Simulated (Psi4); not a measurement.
**Si2N2H8: single-point calculation (part 1 of 2)**

System: Si2N2H8, SMILES NN([SiH3])[SiH3].
Method: MP2/def2-QZVPP, RHF (Psi4 1.11).

The geometry was optimised with PBE0/def2-TZVP.

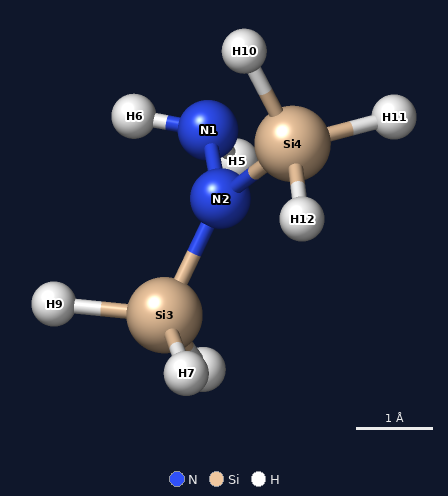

**Figure 1.** The input geometry (ball-and-stick view, seen at a tilt; atoms are numbered from 1 in the order of the input). Bond lengths as drawn: H–N 1.01 Å, H–Si 1.48 to 1.49 Å, N–N 1.43 Å and N–Si 1.73 Å.

**The input (job.py)**
```python
import psi4

psi4.set_memory(5500000000)
psi4.set_num_threads(2)
psi4.set_output_file('run.log', False)

with open('h8n2si2.xyz') as f:
    atoms = ''.join(f.readlines()[2:])
m = psi4.geometry('0 1\n' + atoms + 'symmetry c1')

psi4.set_options({
    'basis': 'def2-QZVPP',
    'scf_type': 'df',
    'num_frozen_docc': 12,
})

result = psi4.energy('mp2', molecule=m)
print(f'total energy {result:.8f} hartree = {result * 27.211386:.5f} eV')
```

**File h8n2si2.xyz**
```
12
H8N2Si2
N     -1.155665     0.911345    -0.583427
N     -0.139607     0.047273    -0.061066
Si    -0.159220    -0.277826     1.634593
Si     0.904088    -0.482929    -1.334435
H     -2.072603     0.518602    -0.397208
H     -1.100149     1.820023    -0.135206
H      0.969499    -1.182575     1.963585
H     -1.454624    -0.904826     2.025325
H     -0.043634     0.994366     2.403962
H      1.575845     0.668299    -1.993113
H      0.149035    -1.236973    -2.369745
H      1.924606    -1.369878    -0.715164
```

Hardware: 2 threads of AMD EPYC (Zen 5), 32 GiB of memory available, shared host.

Run as:
```bash
python job.py
```

**Log**
```
:07:43:02,5 INFO     [psi4.driver.driver:534] Return energy(): -692.2404999064146

    h
    h
    h

    -----------------------------------------------------------------------

    Memory:     5.1 GiB
    Threads:    2
                ecpint, einsums, f̶o̶r̶t̶e̶, gauxc, gcp, g̶d̶m̶a̶, geometric, g̶p̶u̶_̶d̶f̶c̶c̶,
                i̶n̶t̶e̶g̶r̶a̶t̶o̶r̶x̶x̶, i̶p̶i̶, libefp, m̶d̶i̶, m̶p̶2̶d̶, m̶r̶c̶c̶, ooo,
                o̶p̶e̶n̶f̶e̶r̶m̶i̶o̶n̶p̶s̶i̶4̶, pcmsolver, p̶s̶i̶4̶f̶o̶c̶k̶c̶i̶, p̶s̶i̶x̶a̶s̶,
                p̶y̶e̶i̶n̶s̶u̶m̶s̶, r̶e̶s̶p̶, s̶i̶m̶i̶n̶t̶, s̶n̶s̶m̶p̶2̶,
                v̶2̶r̶d̶m̶_̶c̶a̶s̶s̶c̶f̶

   => Loading Basis Set <=

    Name: DEF2-QZVPP
    Role: ORBITAL
    Keyword: BASIS

         ---------------------------------------------------------
                                   SCF
                              RHF Reference
                        2 Threads,   5245 MiB Core
         ---------------------------------------------------------

  ==> Geometry <==

    Molecular point group: c1
    Full point group: C1

    Geometry (in Angstrom), charge = 0, multiplicity = 1:

       Center              X                  Y                   Z               Mass
    ------------   -----------------  -----------------  -----------------  -----------------
         N           -1.184450271296     1.004347939230    -0.585178458066    14.003074004430
         N           -0.168392271296     0.140275939230    -0.062817458066    14.003074004430
         SI          -0.188005271296    -0.184823060770     1.632841541934    27.976926534650
         SI           0.875302728704    -0.389926060770    -1.336186458066    27.976926534650
         H           -2.101388271296     0.611604939230    -0.398959458066     1.007825032230
         H           -1.128934271296     1.913025939230    -0.136957458066     1.007825032230
         H            0.940713728704    -1.089572060770     1.961833541934     1.007825032230
         H           -1.483409271296    -0.811823060770     2.023573541934     1.007825032230
         H           -0.072419271296     1.087368939230     2.402210541934     1.007825032230
         H            1.547059728704     0.761301939230    -1.994864458066     1.007825032230
         H            0.120249728704    -1.143970060770    -2.371496458066     1.007825032230
         H            1.895820728704    -1.276875060770    -0.716915458066     1.007825032230

  Running in c1 symmetry.

  Rotational constants: A =      0.22529  B =      0.09711  C =      0.07203 [cm^-1]
  Rotational constants: A =   6753.99361  B =   2911.42322  C =   2159.34193 [MHz]
  Nuclear repulsion =  231.663346339758561

  Charge       = 0
  Multiplicity = 1
  Electrons    = 50
  Nalpha       = 25
  Nbeta        = 25

  ==> Algorithm <==

  SCF Algorithm Type is DF.
  DIIS enabled.
  MOM disabled.
  Fractional occupation disabled.
  Guess Type is SAD.
  Energy threshold   = 1.00e-08
  Density threshold  = 1.00e-08
  Integral threshold = 1.00e-12

  ==> Primary Basis <==

  Basis Set: DEF2-QZVPP
    Blend: DEF2-QZVPP
    Number of shells: 158
    Number of basis functions: 494
    Number of Cartesian functions: 596
    Spherical Harmonics?: true
    Max angular momentum: 4

   => Loading Basis Set <=

    Name: (DEF2-QZVPP AUX)
    Role: JKFIT
    Keyword: DF_BASIS_SCF

  ==> Integral Setup <==

  DFHelper Memory: AOs need 0.958 GiB; user supplied 3.842 GiB.
  SCF_SUBTYPE=INCORE selected. In-core MEM_DF algorithm will be used.
  Using in-core AOs.

  ==> MemDFJK: Density-Fitted J/K Matrices <==

    J tasked:                   Yes
    K tasked:                   Yes
    wK tasked:                   No
    Memory [MiB]:              3933
    Algorithm:                 Core
    Schwarz Cutoff:           1E-12
    Mask sparsity (%):      10.3444
    Fitting Condition:        1E-10

   => Auxiliary Basis Set <=

  Basis Set: (DEF2-QZVPP AUX)
    Blend: DEF2-UNIVERSAL-JKFIT
    Number of shells: 174
    Number of basis functions: 554
    Number of Cartesian functions: 656
    Spherical Harmonics?: true
    Max angular momentum: 4

  Minimum eigenvalue in the overlap matrix is 6.0523385268E-05.
  Reciprocal condition number of the overlap matrix is 6.4019471763E-06.
    Using symmetric orthogonalization.

  ==> Pre-Iterations <==

  SCF Guess: Superposition of Atomic Densities via on-the-fly atomic UHF (no occupation information).

   -------------------------
    Irrep   Nso     Nmo
   -------------------------
     A        494     494
   -------------------------
    Total     494     494
   -------------------------

  ==> Iterations <==

                           Total Energy        Delta E     RMS |[F,P]|

   @DF-RHF iter SAD:  -690.81308158560535   -6.90813e+02   0.00000e+00
   @DF-RHF iter   1:  -691.36362158421252   -5.50540e-01   1.03784e-03 DIIS/ADIIS
   @DF-RHF iter   2:  -691.47449504648262   -1.10873e-01   5.55240e-04 DIIS/ADIIS
   @DF-RHF iter   3:  -691.50742547204277   -3.29304e-02   1.24071e-04 DIIS/ADIIS
   @DF-RHF iter   4:  -691.51016816300853   -2.74269e-03   2.98147e-05 DIIS
   @DF-RHF iter   5:  -691.51036261505692   -1.94452e-04   7.03862e-06 DIIS
   @DF-RHF iter   6:  -691.51037196169784   -9.34664e-06   2.82008e-06 DIIS
   @DF-RHF iter   7:  -691.51037341730284   -1.45561e-06   6.30849e-07 DIIS
   @DF-RHF iter   8:  -691.51037355766732   -1.40364e-07   1.62347e-07 DIIS
   @DF-RHF iter   9:  -691.51037356754773   -9.88041e-09   3.62000e-08 DIIS
   @DF-RHF iter  10:  -691.51037356801066   -4.62933e-10   9.42353e-09 DIIS
  Energy and wave function converged.

  ==> Post-Iterations <==

    Orbital Energies [Eh]
    ---------------------

    Doubly Occupied:

       1A    -68.784328     2A    -68.776111     3A    -15.592122
       4A    -15.556683     5A     -6.129702     6A     -6.121068
       7A     -4.236719     8A     -4.236172     9A     -4.236111
      10A     -4.228182    11A     -4.227514    12A     -4.227431
      13A     -1.265328    14A     -1.009886    15A     -0.755446
      16A     -0.694315    17A     -0.690245    18A     -0.606254
      19A     -0.563762    20A     -0.506764    21A     -0.488625
      22A     -0.478668    23A     -0.469734    24A     -0.412409
      25A     -0.387753

    Virtual:

      26A      0.093073    27A      0.101253    28A      0.112020
      29A      0.113029    30A      0.120934    31A      0.143755
      32A      0.149826    33A      0.165592    34A      0.172583
      35A      0.176067    36A      0.180324    37A      0.205169
      38A      0.213447    39A      0.226104    40A      0.260245
      41A      0.268261    42A      0.284904    43A      0.287044
      44A      0.293420    45A      0.297273    46A      0.298566
      47A      0.323210    48A      0.331868    49A      0.355797
      50A      0.355869    51A      0.360480    52A      0.393545
      53A      0.409557    54A      0.417320    55A      0.428246
      56A      0.433065    57A      0.447223    58A      0.469160
      59A      0.477486    60A      0.488508    61A      0.498811
      62A      0.522632    63A      0.565227    64A      0.569147
      65A      0.571233    66A      0.585218    67A      0.624757
      68A      0.634231    69A      0.649765    70A      0.682070
      71A      0.694130    72A      0.698813    73A      0.721476
      74A      0.728740    75A      0.730032    76A      0.737305
      77A      0.758573    78A      0.780152    79A      0.790620
      80A      0.800865    81A      0.809215    82A      0.810855
      83A      0.831761    84A      0.845103    85A      0.861616
      86A      0.871657    87A      0.882614    88A      0.898364
      89A      0.906635    90A      0.923972    91A      0.938285
      92A      0.946251    93A      0.954809    94A      0.957237
      95A      0.985620    96A      0.987828    97A      0.990145
      98A      1.013061    99A      1.025056   100A      1.028120
     101A      1.043510   102A      1.061258   103A      1.077720
     104A      1.104721   105A      1.105433   106A      1.131853
     107A      1.144983   108A      1.146568   109A      1.153669
     110A      1.173170   111A      1.184862   112A      1.190455
     113A      1.211369   114A      1.220910   115A      1.221882
     116A      1.271175   117A      1.295452   118A      1.300661
     119A      1.309020   120A      1.318530   121A      1.339982
     122A      1.341250   123A      1.395721   124A      1.414839
     125A      1.443736   126A      1.445900   127A      1.449800
     128A      1.462702   129A      1.477143   130A      1.494489
     131A      1.500049   132A      1.513373   133A      1.520696
     134A      1.531253   135A      1.555777   136A      1.574000
     137A      1.596769   138A      1.654437   139A      1.662052
     140A      1.692080   141A      1.696331   142A      1.711518
     143A      1.757200   144A      1.760926   145A      1.790819
     146A      1.849037   147A      1.898244   148A      1.917940
     149A      1.934733   150A      1.957018   151A      2.008469
     152A      2.010958   153A      2.037831   154A      2.047177
     155A      2.063533   156A      2.079634   157A      2.104603
     158A      2.143481   159A      2.158728   160A      2.172359
     161A      2.180334   162A      2.194890   163A      2.199902
     164A      2.220365   165A      2.245271   166A      2.266826
     167A      2.294657   168A      2.303350   169A      2.327950
     170A      2.332841   171A      2.333706   172A      2.360903
     173A      2.383028   174A      2.390518   175A      2.408052
     176A      2.417472   177A      2.420648   178A      2.435335
     179A      2.454440   180A      2.462782   181A      2.486357
     182A      2.514440   183A      2.515088   184A      2.529571
     185A      2.531891   186A      2.549842   187A      2.551662
     188A      2.555463   189A      2.562620   190A      2.589213
     191A      2.590256   192A      2.611432   193A      2.618219
     194A      2.626625   195A      2.627854   196A      2.648050
     197A      2.678283   198A      2.688498   199A      2.701585
     200A      2.703435   201A      2.708052   202A      2.733001
     203A      2.737481   204A      2.770809   205A      2.787242
     206A      2.802026   207A      2.846221   208A      2.847502
     209A      2.865851   210A      2.871677   211A      2.893050
     212A      2.900138   213A      2.923374   214A      2.924545
     215A      2.930126   216A      2.966213   217A      2.984995
     218A      2.996462   219A      2.999970   220A      3.009959
```

Time and hardware: the Psi4 run behind this (12 atoms in its input) took 9 s of wall time on 2 threads of AMD EPYC 9R45 (Zen 5). The machine was shared with other jobs, which can slow a run.
